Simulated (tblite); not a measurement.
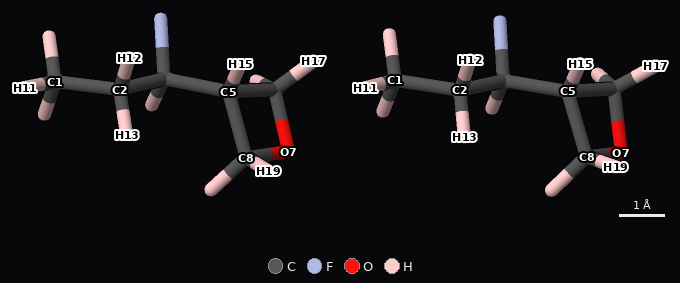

Two geometries of C₆H₁₁FO, drawn at one scale. One is the start of a relaxation, the other its converged end. A stick model, seen from a free direction.

Method: GFN2-xTB geometry optimisation, gas phase in tblite 0.8.0. 

Q: Which one is relaxed?

A: The left one is the relaxed one. The largest move after the best rigid fit is that of the O atom, 0.21 Å. By element the largest moves are O 0.21 Å, H 0.21 Å, F 0.08 Å, C 0.06 Å. Some distances before and after: C–H 1.115 → 1.091 Å, C–C 1.506 → 1.526 Å, C–O 1.445 → 1.430 Å, C–F 1.375 → 1.387 Å. Bond angles that change, for instance: C–C–H 112.6° → 109.6°, C–C–H 110.5° → 108.5°. Over 46 geometry steps the energy falls by 1.73 kcal/mol.

The GFN2-xTB geometry optimisation behind this (19 atoms in its input) needed 0.44 s of wall time on one thread of Arm Neoverse N1, with a peak memory of 0.18 GiB. The host was shared with other jobs, which can slow a run.
